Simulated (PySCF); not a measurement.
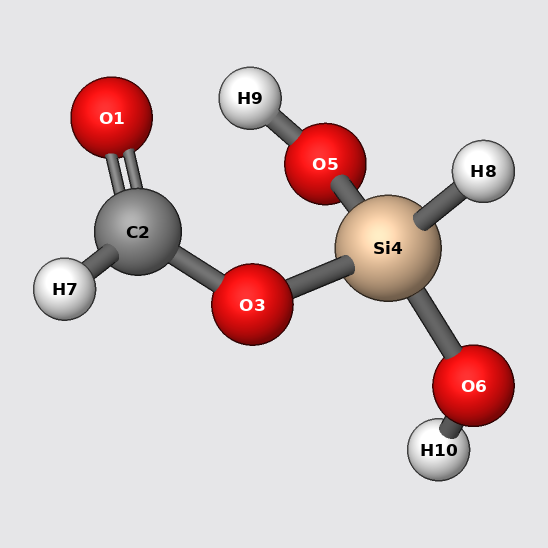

The questions are on ESP-fitted charges. The geometry was computed by an optimisation with GFN2-xTB. No frequency run is at hand to confirm it as a minimum. Level of theory: PBE0/pcSseg-1, gas phase (PySCF 2.14.0).

Which atom carries the highest charge (most positive or least negative)?

Answer. Si4 (1.15 e).

And the lowest?

Answer. O5 (−0.76 e).

List the ESP-fitted charges.

| atom | value (e) |
| --- | --- |
| O1 | −0.57 |
| C2 | 0.68 |
| O3 | −0.57 |
| Si4 | 1.15 |
| O5 | −0.76 |
| O6 | −0.74 |
| H7 | 0.02 |
| H8 | −0.15 |
| H9 | 0.47 |
| H10 | 0.47 |

The geometry is semi-empirical. Around Si such bond lengths and angles can be off by a tenth of an ångström or more and by several degrees, and values that hang on the shape move with them.

Timing: the PBE0/pcSseg-1 NMR shielding run behind this (10 atoms in its input) took 11 s (wall time) on one thread (processor not recorded).
